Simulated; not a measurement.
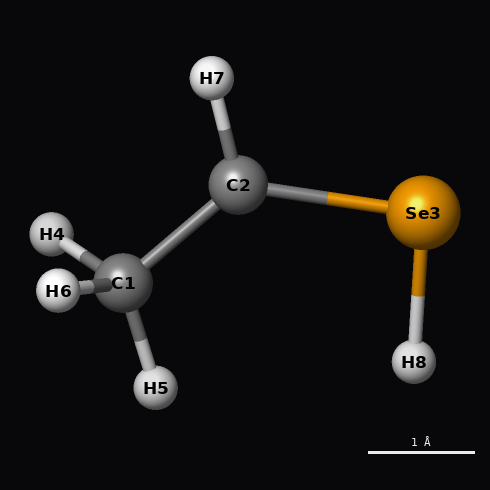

Numbered structure. The species has charge +1 and is a spin singlet. The geometry was computed by an optimisation with PBE0-D4/def2-TZVP. No frequency run is at hand to confirm it as a minimum.

Give the bond lengths.

```
  bond  length (Å)
 C1–C2       1.451
 C1–H4       1.101
 C1–H5       1.087
 C1–H6       1.101
C2–Se3       1.772
 C2–H7       1.091
Se3–H8       1.478
```

Time and hardware: the PBE0-D4/def2-TZVP relaxation behind this took 89 s of wall time on 2 threads of Intel Xeon Platinum 8259CL. Shared host; development build.
